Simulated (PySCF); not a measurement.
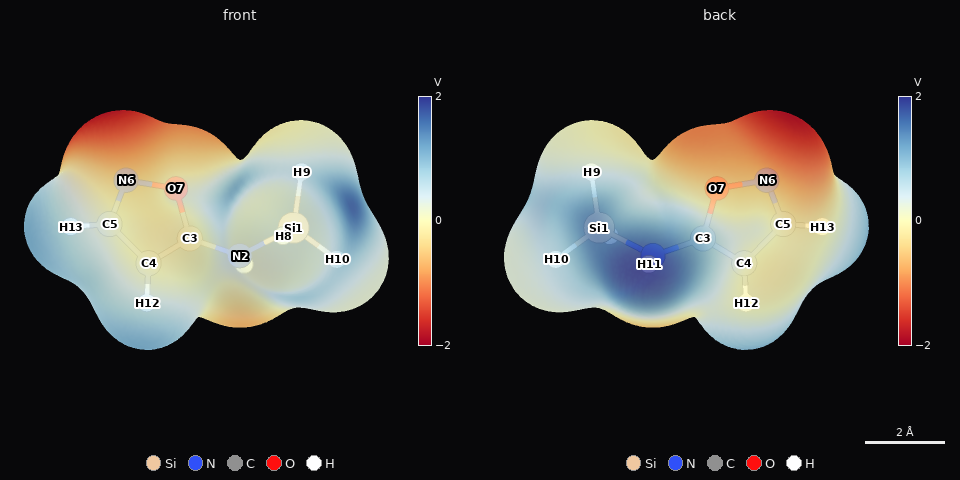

The picture shows: C₃H₆N₂OSi (SMILES [SiH3]Nc1ccno1). The molecular electrostatic potential painted on the density surface at 0.002 e/bohr³, seen from the front and from behind; red is negative and blue positive.

Geometry: GFN2-xTB.

All numbers below come from revPBE/pcSseg-1, SCF density, gas phase, non-relativistic (PySCF 2.14.0).

```yaml
atoms:
  - { symbol: Si, position_ang: [-2.0650, 0.9151, -0.2044] }
  - { symbol: N, position_ang: [-1.0949, -0.5265, -0.0850] }
  - { symbol: C, position_ang: [0.2602, -0.4239, 0.1578] }
  - { symbol: C, position_ang: [1.3424, -0.7329, -0.6197] }
  - { symbol: C, position_ang: [2.4409, -0.3492, 0.1774] }
  - { symbol: N, position_ang: [2.0466, 0.1423, 1.3178] }
  - { symbol: O, position_ang: [0.6928, 0.1054, 1.3221] }
  - { symbol: H, position_ang: [-1.4312, 1.6915, -1.2670] }
  - { symbol: H, position_ang: [-2.1385, 1.7025, 1.0290] }
  - { symbol: H, position_ang: [-3.3706, 0.3730, -0.5684] }
  - { symbol: H, position_ang: [-1.5129, -1.3176, 0.3843] }
  - { symbol: H, position_ang: [1.3436, -1.1625, -1.5979] }
  - { symbol: H, position_ang: [3.4866, -0.4173, -0.0459] }
```

### Describe the electrostatic potential map.

The most negative region (about −1.8 V) lies over N6, the most positive (about +1.9 V) over H11. N6 is a likely acceptor of a hydrogen bond.

Time and hardware: the revPBE/pcSseg-1 NMR shielding run behind this (13 atoms in its input) took 23 s of wall time on one thread of Arm Neoverse V2, with a peak memory of 0.58 GiB. The host was shared with other jobs.
